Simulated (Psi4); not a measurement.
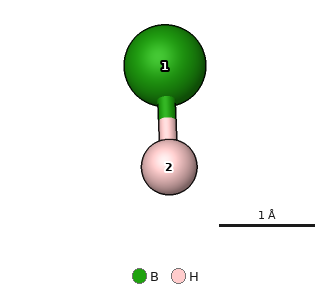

*The structure as given in the input (ball-and-stick view, seen at an oblique angle; atoms are numbered from 1 in the order of the input).*

Frequency calculation, with input and output: BH (part 1 of 3)

BH (borane(1)), SMILES [BH], computed with TPSS/cc-pCVDZ, RKS (Psi4 1.11).

### Input (calc.inp)
```
memory 1.6 GB

molecule system {
  0 1
  B
  H 1 r2

  r2 = 1.2324
  units angstrom
}

set scf_type mem_df
set rotational_symmetry_number 1

e = frequency('tpss/cc-pCVDZ')
```

Hardware: 1 thread of Intel Xeon @ 2.50GHz (Skylake/Cascade Lake), 16 GiB of memory available, shared host.

Launched with:
```bash
psi4 -n 1 calc.inp calc.out
```

### Log
```
Psi4 1.11 release

         ----------------------------------------------------------
                                   FINDIF
         ----------------------------------------------------------

  Using finite-differences of gradients to determine vibrational frequencies and
  normal modes. Resulting frequencies are only valid at stationary points.
    Generating geometries for use with 3-point formula.
    Displacement size will be 5.00e-03.
    Number of atoms is 2.
    Number of irreps is 4.
    Number of SALCs is 3.
    Translations projected? 1. Rotations projected? 0.
    Index of SALCs per irrep:
      1 :  0
      2 :
      3 :  1
      4 :  2
    Number of SALCs per irrep:
      Irrep 1: 1
      Irrep 2: 0
      Irrep 3: 1
      Irrep 4: 1
    Number of geometries (including reference) is 5.
    Number of displacements per irrep:
      Irrep 1: 2
      Irrep 2: 0
      Irrep 3: 1
      Irrep 4: 1
 5 displacements needed ...

  //>>>>>>>>>>>>>>>>>>>>>>>>>>>>>>>>>>>//
  //    FiniteDifference Computations  //
  //<<<<<<<<<<<<<<<<<<<<<<<<<<<<<<<<<<<//

    -----------------------------------------------------------------------
                               Psi4 1.11 release

    h
    h
    h

    -----------------------------------------------------------------------

    Memory:     1.5 GiB
    Threads:    1
                ecpint, einsums, f̶o̶r̶t̶e̶, gauxc, gcp, g̶d̶m̶a̶, geometric, g̶p̶u̶_̶d̶f̶c̶c̶,
                i̶n̶t̶e̶g̶r̶a̶t̶o̶r̶x̶x̶, i̶p̶i̶, libefp, m̶d̶i̶, m̶p̶2̶d̶, m̶r̶c̶c̶, ooo,
                o̶p̶e̶n̶f̶e̶r̶m̶i̶o̶n̶p̶s̶i̶4̶, pcmsolver, p̶s̶i̶4̶f̶o̶c̶k̶c̶i̶, p̶s̶i̶x̶a̶s̶,
                p̶y̶e̶i̶n̶s̶u̶m̶s̶, r̶e̶s̶p̶, s̶i̶m̶i̶n̶t̶, s̶n̶s̶m̶p̶2̶,
                v̶2̶r̶d̶m̶_̶c̶a̶s̶s̶c̶f̶

gradient() will perform analytic gradient computation.

   => Loading Basis Set <=

    Name: CC-PCVDZ
    Role: ORBITAL
    Keyword: BASIS

         ---------------------------------------------------------
                                   SCF
                              RKS Reference
                        1 Threads,   1525 MiB Core
         ---------------------------------------------------------

  ==> Geometry <==

    Molecular point group: c2v
    Full point group: C_inf_v

    Geometry (in Bohr), charge = 0, multiplicity = 1:

       Center              X                  Y                   Z               Mass
    ------------   -----------------  -----------------  -----------------  -----------------
         B            0.000000000000     0.000000000000    -0.195314697107    11.009305360000
         H            0.000000000000     0.000000000000     2.133583779907     1.007825032230

  Running in c2v symmetry.

  Rotational constants: A = ************  B =     12.02123  C =     12.02123 [cm^-1]
  Rotational constants: A = ************  B = 360387.34701  C = 360387.34701 [MHz]
  Nuclear repulsion =    2.146937725860111

  Charge       = 0
  Multiplicity = 1
  Electrons    = 6
  Nalpha       = 3
  Nbeta        = 3

  ==> Algorithm <==

  SCF Algorithm Type is MEM_DF.
  DIIS enabled.
  MOM disabled.
  Fractional occupation disabled.
  Guess Type is SAD.
  Energy threshold   = 1.00e-08
  Density threshold  = 1.00e-08
  Integral threshold = 1.00e-12

  ==> Primary Basis <==

  Basis Set: CC-PCVDZ
    Blend: CC-PCVDZ
    Number of shells: 11
    Number of basis functions: 23
    Number of Cartesian functions: 24
    Spherical Harmonics?: true
    Max angular momentum: 2

  ==> DFT Potential <==

   => LibXC <=

    Version 7.1.2

   => Composite Functional: TPSS <=

    TPSS Meta-GGA XC Functional

    Deriv               =              1
    GGA                 =           TRUE
    Meta                =           TRUE

    Exchange Hybrid     =          FALSE
    MP2 Hybrid          =          FALSE

   => Exchange Functionals <=

    1.0000   XC_MGGA_X_TPSS

   => Correlation Functionals <=

    1.0000   XC_MGGA_C_TPSS

   => LibXC Density Thresholds  <==

    XC_MGGA_C_TPSS:  1.00E-15
    XC_MGGA_X_TPSS:  1.00E-15

   => Molecular Quadrature <=

    Radial Scheme          =       TREUTLER
    Pruning Scheme         =           NONE
    Nuclear Scheme         =       TREUTLER

    Blocking Scheme        =         OCTREE
    BS radius alpha        =              1
    Pruning alpha          =              1
    Radial Points          =             75
    Spherical Points       =            302
    Total Points           =          43507
    Total Blocks           =            389
    Max Points             =            256
    Max Functions          =             23
    Weights Tolerance      =       1.00E-15

   => Loading Basis Set <=

    Name: (CC-PCVDZ AUX)
    Role: JKFIT
    Keyword: DF_BASIS_SCF

  ==> Integral Setup <==

  DFHelper Memory: AOs need 0.001 GiB; user supplied 1.050 GiB.
  SCF_SUBTYPE=INCORE selected. In-core MEM_DF algorithm will be used.
  Using in-core AOs.

  ==> MemDFJK: Density-Fitted J/K Matrices <==

    J tasked:                   Yes
    K tasked:                    No
    wK tasked:                   No
    Memory [MiB]:              1075
    Algorithm:                 Core
    Schwarz Cutoff:           1E-12
    Mask sparsity (%):       0.0000
    Fitting Condition:        1E-10

   => Auxiliary Basis Set <=

  Basis Set: (CC-PCVDZ AUX)
    Blend: DEF2-UNIVERSAL-JKFIT
    Number of shells: 31
    Number of basis functions: 93
    Number of Cartesian functions: 109
    Spherical Harmonics?: true
    Max angular momentum: 4

  Cached 100.0% of DFT collocation blocks in 0.067 [GiB].

  Minimum eigenvalue in the overlap matrix is 2.6684571432E-02.
  Reciprocal condition number of the overlap matrix is 8.5318523999E-03.
    Using symmetric orthogonalization.

  ==> Pre-Iterations <==

  SCF Guess: Superposition of Atomic Densities via on-the-fly atomic UHF (no occupation information).

   -------------------------
    Irrep   Nso     Nmo
   -------------------------
     A1        12      12
     A2         1       1
     B1         5       5
     B2         5       5
   -------------------------
    Total      23      23
   -------------------------

  ==> Iterations <==

                           Total Energy        Delta E     RMS |[F,P]|

   @DF-RKS iter SAD:   -24.93067348485362   -2.49307e+01   0.00000e+00
   @DF-RKS iter   1:   -25.28544770310309   -3.54774e-01   8.12839e-03 ADIIS/DIIS
   @DF-RKS iter   2:   -25.29534833666175   -9.90063e-03   3.70398e-03 ADIIS/DIIS
   @DF-RKS iter   3:   -25.29767708189617   -2.32875e-03   5.42741e-04 ADIIS/DIIS
   @DF-RKS iter   4:   -25.29772774168755   -5.06598e-05   6.27883e-05 DIIS
   @DF-RKS iter   5:   -25.29772846098455   -7.19297e-07   9.93881e-06 DIIS
   @DF-RKS iter   6:   -25.29772847313452   -1.21500e-08   4.82070e-07 DIIS
   @DF-RKS iter   7:   -25.29772847317751   -4.29914e-11   1.22513e-08 DIIS
   @DF-RKS iter   8:   -25.29772847317757   -6.03961e-14   3.69253e-10 DIIS
  Energy and wave function converged.

  ==> Post-Iterations <==

   Electrons on quadrature grid:
      Ntotal   =    5.9999999885 ; deviation = -1.147e-08

    Orbital Energies [Eh]
    ---------------------

    Doubly Occupied:

       1A1    -6.683022     2A1    -0.446889     3A1    -0.204569

    Virtual:

       1B1    -0.111166     1B2    -0.111166     4A1     0.121706
       5A1     0.245561     2B2     0.294194     2B1     0.294194
       6A1     0.339023     7A1     0.583526     3B2     0.649947
       3B1     0.649947     8A1     0.679353     1A2     0.679353
       9A1     1.135525     4B2     1.589542     4B1     1.589542
      10A1     2.158957    11A1    12.441899     5B2    14.622006
       5B1    14.622006    12A1    15.067718

    Final Occupation by Irrep:
             A1    A2    B1    B2
    DOCC [     3,    0,    0,    0 ]
    NA   [     3,    0,    0,    0 ]
    NB   [     3,    0,    0,    0 ]

  @DF-RKS Final Energy:   -25.29772847317757

   => Energetics <=

    Nuclear Repulsion Energy =              2.1469377258601106
    One-Electron Energy =                 -37.2468766614615987
    Two-Electron Energy =                  14.1145289805042271
    DFT Exchange-Correlation Energy =      -4.3123185180803114
    Empirical Dispersion Energy =           0.0000000000000000
    VV10 Nonlocal Energy =                  0.0000000000000000
    Total Energy =                        -25.2977284731775711

Computation Completed

Properties will be evaluated at   0.000000,   0.000000,   0.000000 [a0]

Properties computed using the SCF density matrix

 Multipole Moments:

 ------------------------------------------------------------------------------------
     Multipole            Electronic (a.u.)      Nuclear  (a.u.)        Total (a.u.)
 ------------------------------------------------------------------------------------

 L = 1.  Multiply by 2.5417464519 to convert [e a0] to [Debye]
 Dipole X            :          0.0000000            0.0000000            0.0000000
 Dipole Y            :          0.0000000            0.0000000            0.0000000
 Dipole Z            :         -0.5518942            1.1570103            0.6051161
 Magnitude           :                                                    0.6051161

 ------------------------------------------------------------------------------------

	total time  =          3 seconds =       0.05 minutes

         ------------------------------------------------------------
                                   SCF GRAD
         ------------------------------------------------------------

  ==> Geometry <==

    Molecular point group: c2v
    Full point group: C_inf_v

    Geometry (in Bohr), charge = 0, multiplicity = 1:

       Center              X                  Y                   Z               Mass
    ------------   -----------------  -----------------  -----------------  -----------------
         B            0.000000000000     0.000000000000    -0.195314697107    11.009305360000
         H            0.000000000000     0.000000000000     2.133583779907     1.007825032230

  Nuclear repulsion =    2.146937725860111

  ==> Basis Set <==

  Basis Set: CC-PCVDZ
    Blend: CC-PCVDZ
    Number of shells: 11
    Number of basis functions: 23
    Number of Cartesian functions: 24
    Spherical Harmonics?: true
    Max angular momentum: 2

  ==> DFJKGrad: Density-Fitted SCF Gradients <==

    Gradient:                    1
    J tasked:                  Yes
    K tasked:                   No
    wK tasked:                  No
    Integrals threads:           1
    Memory [MiB]:             1144
    Schwarz Cutoff:          1E-12
    Fitting Condition:       1E-10

   => Auxiliary Basis Set <=

  Basis Set: (CC-PCVDZ AUX)
    Blend: DEF2-UNIVERSAL-JKFIT
    Number of shells: 31
    Number of basis functions: 93
    Number of Cartesian functions: 109
    Spherical Harmonics?: true
    Max angular momentum: 4

   => Molecular Quadrature <=

    Radial Scheme          =       TREUTLER
    Pruning Scheme         =           NONE
    Nuclear Scheme         =       TREUTLER

    Blocking Scheme        =         OCTREE
    BS radius alpha        =              1
    Pruning alpha          =              1
    Radial Points          =             75
    Spherical Points       =            302
    Total Points           =          43507
    Total Blocks           =            389
    Max Points             =            256
    Max Functions          =             23
    Weights Tolerance      =       1.00E-15

  -Total Gradient:
     Atom            X                  Y                   Z
    ------   -----------------  -----------------  -----------------
       1       -0.000000000000     0.000000000000     0.008092359843
       2        0.000000000000     0.000000000000    -0.008091766629

	total time  =          1 seconds =       0.02 minutes

    Psi4 run time: 0:00:03.43

    -----------------------------------------------------------------------
                               Psi4 1.11 release

    h
    h
    h

    -----------------------------------------------------------------------

    Memory:     1.5 GiB
    Threads:    1
                ecpint, einsums, f̶o̶r̶t̶e̶, gauxc, gcp, g̶d̶m̶a̶, geometric, g̶p̶u̶_̶d̶f̶c̶c̶,
                i̶n̶t̶e̶g̶r̶a̶t̶o̶r̶x̶x̶, i̶p̶i̶, libefp, m̶d̶i̶, m̶p̶2̶d̶, m̶r̶c̶c̶, ooo,
                o̶p̶e̶n̶f̶e̶r̶m̶i̶o̶n̶p̶s̶i̶4̶, pcmsolver, p̶s̶i̶4̶f̶o̶c̶k̶c̶i̶, p̶s̶i̶x̶a̶s̶,
                p̶y̶e̶i̶n̶s̶u̶m̶s̶, r̶e̶s̶p̶, s̶i̶m̶i̶n̶t̶, s̶n̶s̶m̶p̶2̶,
                v̶2̶r̶d̶m̶_̶c̶a̶s̶s̶c̶f̶

gradient() will perform analytic gradient computation.

  ==> Geometry <==

    Molecular point group: c2v
    Full point group: C_inf_v

    Geometry (in Bohr), charge = 0, multiplicity = 1:

       Center              X                  Y                   Z               Mass
    ------------   -----------------  -----------------  -----------------  -----------------
         B            0.000000000000     0.000000000000    -0.195751094582    11.009305360000
         H            0.000000000000     0.000000000000     2.138350910023     1.007825032230

  Running in c2v symmetry.

  Rotational constants: A = ************  B =     11.96769  C =     11.96769 [cm^-1]
  Rotational constants: A = ************  B = 358782.27991  C = 358782.27991 [MHz]
  Nuclear repulsion =    2.142151452736429

  Charge       = 0
  Multiplicity = 1
  Electrons    = 6
  Nalpha       = 3
  Nbeta        = 3

   => Auxiliary Basis Set <=
```

The Psi4 run behind this (2 atoms in its input) took 17 s of wall time on one thread of Intel Xeon Platinum 8259CL (Skylake/Cascade Lake). The machine was shared with other jobs, which can slow a run.
